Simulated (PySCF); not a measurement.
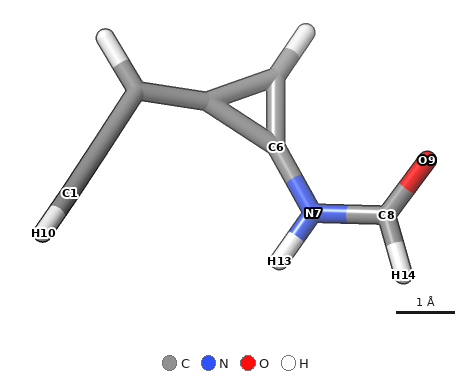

Fig. 1: The structure as given in the input (stick view, seen at a tilt; atoms are numbered from 1 in the order of the input). Bond lengths as drawn: C–C 1.20 to 1.45 Å, C–H 1.05 to 1.11 Å, C–N 1.36 to 1.37 Å, C–O 1.20 Å and H–N 1.01 Å.

## C₇H₅NO: NMR shielding calculation

System: C₇H₅NO.
Method: GIAO PBE0/pcSseg-1 NMR shielding, non-relativistic, gas phase (PySCF 2.14.0).

The geometry comes from this level: GFN2-xTB, NEB image 2 of 0 to 8. It belongs to a series of runs on one base structure; here: NEB image 2 of 0 to 8. Figures and captions count atoms from 1; the log counts them from 0 in places.

**Input**
```
{"job": {"kind": "nmr", "xc": "PBE0", "basis": "pcSseg-1", "pop": false}, "charge": 0, "multiplicity": 1}
C      2.841000    -1.487000    -0.887700
C      2.430400    -0.560800    -0.242200
C      1.954100     0.548600     0.488000
C      0.664900     0.735200     0.718500
C     -0.481700     1.503200     1.165900
C     -0.717500     0.350600     0.543800
N     -1.582200    -0.555600     0.007500
C     -2.677200    -0.199500    -0.733200
O     -3.023400     0.924400    -0.960800
H      3.216600    -2.290300    -1.447200
H      2.692200     1.253900     0.843800
H     -0.853400     2.387000     1.623000
H     -1.264600    -1.515600    -0.024700
H     -3.199800    -1.094600    -1.117000
```

The first line tells a small driver script what to run in PySCF; the rest is the geometry in Å.

Run as:
```bash
OMP_NUM_THREADS=1 python <driver script> task.json out
```

**What the program printed**
```
coarse grid: 12856 points
cycle   1  E = -398.8002987868  dE =  1.985e+00  |g| = 8.957e-01  |ddm| = 3.821e+00
cycle   2  E = -398.1914509233  dE =  6.088e-01  |g| = 1.943e+00  |ddm| = 2.520e+00
cycle   3  E = -398.9707293737  dE = -7.793e-01  |g| = 1.924e-01  |ddm| = 1.852e+00
cycle   4  E = -398.9777744786  dE = -7.045e-03  |g| = 9.500e-02  |ddm| = 2.919e-01
cycle   5  E = -398.9796399434  dE = -1.865e-03  |g| = 3.875e-02  |ddm| = 1.194e-01
cycle   6  E = -398.9800039623  dE = -3.640e-04  |g| = 7.352e-03  |ddm| = 4.063e-02
cycle   7  E = -398.9800149606  dE = -1.100e-05  |g| = 3.231e-03  |ddm| = 8.201e-03
cycle   8  E = -398.9800170506  dE = -2.090e-06  |g| = 1.119e-03  |ddm| = 3.144e-03
final grid: 127520 points
cycle   9  E = -399.0439083099  dE = -1.805e-05  |g| = 1.159e-02  |ddm| = 4.794e-02
cycle  10  E = -399.0438358102  dE =  7.250e-05  |g| = 2.260e-02  |ddm| = 2.373e-02
cycle  11  E = -399.0439348957  dE = -9.909e-05  |g| = 2.109e-03  |ddm| = 1.608e-02
cycle  12  E = -399.0439359080  dE = -1.012e-06  |g| = 4.125e-04  |ddm| = 2.112e-03
cycle  13  E = -399.0439359440  dE = -3.600e-08  |g| = 1.696e-04  |ddm| = 5.455e-04
cycle  14  E = -399.0439359507  dE = -6.739e-09  |g| = 4.758e-05  |ddm| = 1.720e-04
cycle  15  E = -399.0439359512  dE = -4.754e-10  |g| = 1.964e-05  |ddm| = 4.735e-05
```

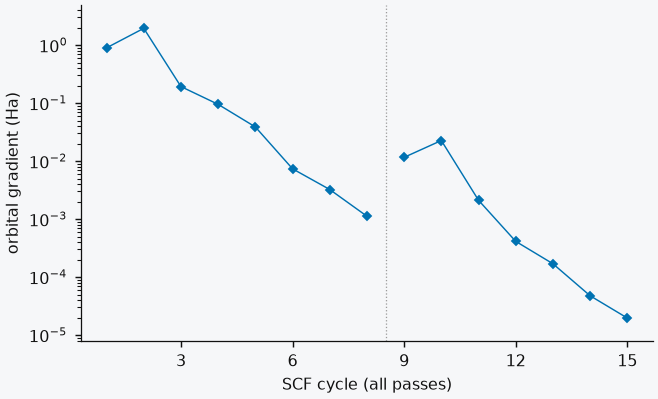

Fig. 2: Convergence of the self-consistent field: orbital gradient against the SCF cycle. The dotted line marks the change from a coarse to the final integration grid. The first 8 cycles use a coarse grid, the final grid takes over at cycle 9, and the field converges after 15 cycles in all.

```
converged SCF energy = -399.0439359512

GIAO shielding tensors (ppm)
atom      isotropic    diamagn.    paramagn.     s11        s22        s33       span
  0 C      106.576     260.006    -153.430     37.682     64.607    217.439    179.756
  1 C       99.313     257.628    -158.315     -2.237      4.686    295.490    297.728
  2 C      124.008     255.494    -131.486     67.657    133.980    170.386    102.729
  3 C       53.695     254.382    -200.687    -70.370     33.644    197.812    268.183
  4 C       63.178     257.553    -194.375    -29.536     37.216    181.856    211.392
  5 C       44.079     250.761    -206.683    -60.816     31.460    161.593    222.409
  6 N      120.486     332.073    -211.587      2.718    154.289    204.450    201.732
  7 C       27.745     241.787    -214.042    -74.781     66.357     91.659    166.440
  8 O     -139.344     398.798    -538.142   -496.698   -266.647    345.313    842.011
  9 H       29.434      35.083      -5.650     25.171     25.606     37.524     12.352
 10 H       27.152      27.536      -0.384     22.194     28.645     30.616      8.422
 11 H       24.357      33.707      -9.349     23.194     24.222     25.656      2.462
 12 H       24.825      35.450     -10.625     20.788     25.621     28.067      7.278
 13 H       23.403      24.882      -1.479     19.711     23.298     27.200      7.489
```

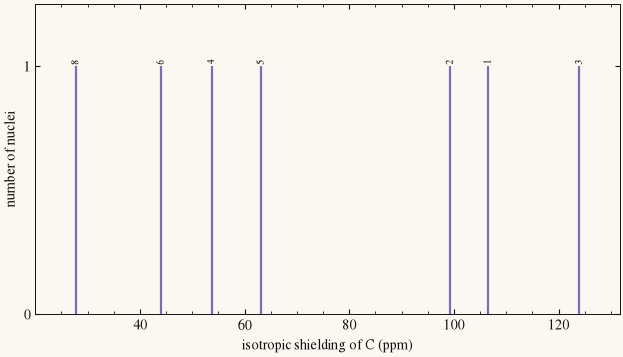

Fig. 3: Isotropic shieldings of the carbon nuclei in this fixed geometry, labelled by atom number; shielding grows to the right, so chemical shift grows to the left. The least shielded is C8 (27.7 ppm), the most shielded C3 (124.0 ppm).

**Key numbers**

```json
{"quantity": "outcome", "value": "converged"}
{"quantity": "total energy", "value": "−399.043936 hartree"}
{"quantity": "HOMO", "value": "−5.90 eV"}
{"quantity": "LUMO", "value": "−1.16 eV"}
{"quantity": "dipole moment", "value": "2.79 D"}
{"quantity": "isotropic shielding, C", "value": "27.7 to 124.0 ppm"}
{"quantity": "isotropic shielding, N", "value": "120.5 ppm"}
{"quantity": "isotropic shielding, O", "value": "−139.3 ppm"}
{"quantity": "isotropic shielding, H", "value": "23.4 to 29.4 ppm"}
{"quantity": "hardware", "value": "1 CPU thread, shared host"}
{"quantity": "wall time", "value": "34 s"}
{"quantity": "peak memory", "value": "0.81 GiB"}
```

Hardware: one thread of Arm Neoverse N1. The machine was shared with other jobs.
